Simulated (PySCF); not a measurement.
## Single-point calculation of C4H6O

- system: C4H6O
- method: wB97M-V/6-31G*, RKS (PySCF 2.14.0)

The geometry comes from this level: PBE0-D4/def2-TZVP.

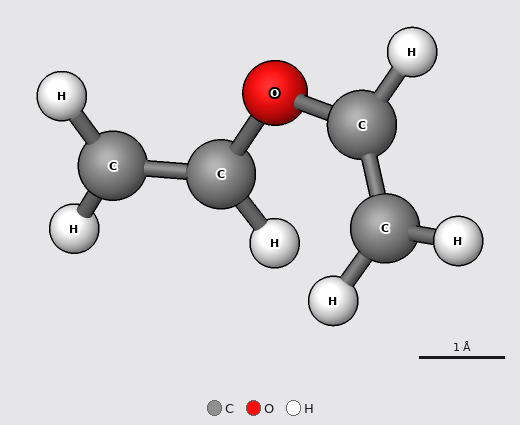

Figure 1. The input geometry (ball-and-stick view, seen at a tilt).

### The input (calc.py)
```python
# C=COC=C
from pyscf import gto, dft

molecule = gto.M(
    atom='''
C     -1.058530     2.596899     2.196164
C     -1.862911     0.232247     1.986102
O     -0.961209    -1.576769     0.411582
C      0.471865    -0.833558    -1.590715
C      2.277403    -2.284112    -2.526337
H      0.510132     3.342982     1.118075
H     -1.979620     3.834897     3.534374
H     -3.379208    -0.524323     3.135793
H     -0.059470     0.979804    -2.395870
H      2.765425    -4.072360    -1.661050
H      3.276161    -1.695689    -4.208137
''',
    max_memory=1860,
    unit='bohr',
    basis='6-31g*',
    spin=0,
    verbose=3,
)

mf = dft.RKS(molecule)
mf.xc = 'wb97m-v'
mf.grids.level = 5
mf.conv_tol = 1e-10
mf.nlcgrids.level = 1
mf.kernel()
if not mf.converged:
    mf = mf.newton().run(mf.mo_coeff, mf.mo_occ)

e_tot = mf.e_tot
print('E(%s) = %.9f' % ('WB97M-V', e_tot))
```

Machine: 1 thread of Intel Xeon (Granite Rapids), 64 GiB of memory available, shared host.

Run as:
```bash
OMP_NUM_THREADS=1 python calc.py
```

### Log
```
converged SCF energy = -231.085919446686
E(WB97M-V) = -231.085919447
```

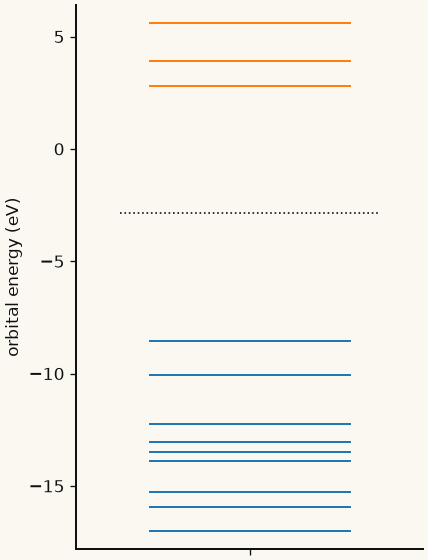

Figure 2. Orbital energies near the frontier; the dotted line parts filled from empty levels, and levels within 0.02 eV of each other stand side by side. Highest filled −8.57 eV, lowest empty 2.82 eV, 11.39 eV apart.

### Key numbers

```json
{"quantity": "outcome", "value": "converged"}
{"quantity": "total energy", "value": "−231.085919 hartree"}
{"quantity": "basis functions", "value": "82"}
{"quantity": "HOMO", "value": "−8.57 eV"}
{"quantity": "LUMO", "value": "2.82 eV"}
{"quantity": "dipole moment", "value": "0.80 D"}
{"quantity": "wall time", "value": "88 s"}
{"quantity": "peak memory", "value": "0.46 GiB"}
```
